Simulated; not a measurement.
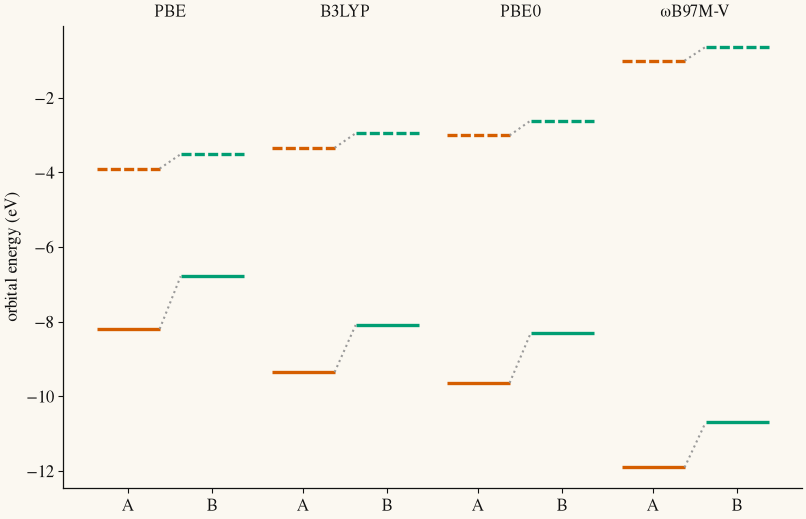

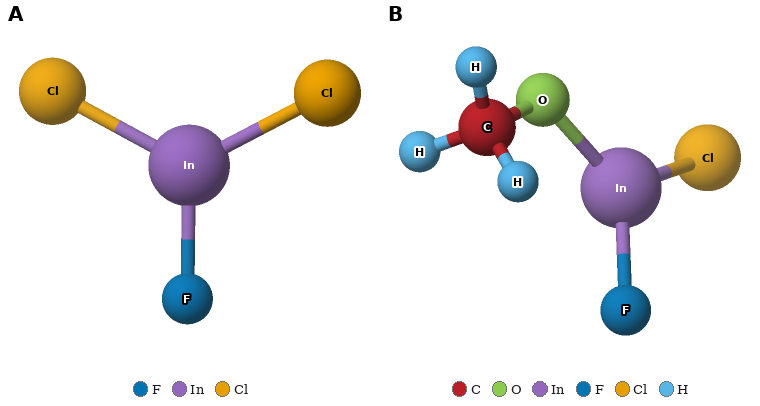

One change: A, InCl₂F (SMILES [F][In]([Cl])[Cl]), becomes B, CH₃ClFInO (SMILES C[O][In]([F])[Cl]). Cl on In is replaced by CH₃O (bound through O). HOMO (solid) and LUMO (dashed) computed in def2-TZVPP at PBE0-D4/def2-TZVP geometries, both minima by their frequencies, gas phase.

**What does the change do to HOMO and LUMO?**

PBE: the HOMO rises by 1.41 eV, the LUMO rises by 0.39 eV, and the separation goes from 4.30 to 3.27 eV. B3LYP: the HOMO rises by 1.26 eV, the LUMO rises by 0.39 eV, and the separation goes from 6.01 to 5.14 eV. PBE0: the HOMO rises by 1.33 eV, the LUMO rises by 0.40 eV, and the separation goes from 6.63 to 5.70 eV. ωB97M-V: the HOMO rises by 1.20 eV, the LUMO rises by 0.37 eV, and the separation goes from 10.90 to 10.06 eV.

**Do the functionals agree on the effect?**

They agree on the direction for both levels; the HOMO shift lies between 1.20 and 1.41 eV and the LUMO shift between 0.37 and 0.40 eV, while the separations themselves differ by up to 6.8 eV between functionals.

Caveats: core potentials past krypton; spin-orbit coupling is left out, and with In it can shift these values; one conformer of each flexible molecule.
